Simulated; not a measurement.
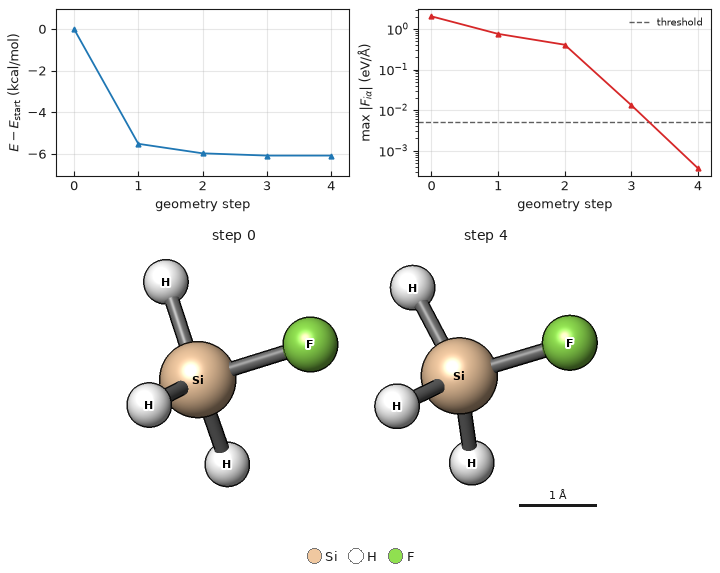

First and last geometry of a relaxation of SiH3F, with the history of the run. Style: ball-and-stick. Shown from a free direction.

Level of theory: RKS PBE0-D4/def2-TZVP. Settings: force threshold 0.005 eV/Å; at most 200 steps.

What do the curves and the structures tell?

Answer. It converged. The atom that moves furthest after the best rigid fit is the Si atom (0.14 Å). By element the largest moves are Si 0.14 Å, F 0.11 Å, H 0.10 Å. Some distances before and after: F–Si 1.637 → 1.600 Å, H–Si 1.492 → 1.482 Å. Among the angles between lasting bonds that change: H–Si–F 98.6° → 108.3°, H–Si–F 99.9° → 108.3°, H–Si–H 118.4° → 110.6°. Over 4 geometry steps the energy falls by 6.08 kcal/mol. Largest force component: 2 eV/Å at the start, 0.00037 eV/Å at the end.

```csv
step,"E − E(0), kcal/mol","largest force component, eV/Å"
0,0.00,2.0462
1,-5.51,0.7568
2,-5.97,0.4089
3,-6.08,0.0132
4,-6.08,0.0004
```

Cost: a run of the PBE0-D4/def2-TZVP relaxation behind this (5 atoms in its input) needed 2.9 s (wall time) on 4 threads of Arm Neoverse V1. The command was `dft run in.yaml --threads 4 --pin off --events-out ev --progress --plain --max-ram 9574MiB`. The host was shared, and the program was a development build.
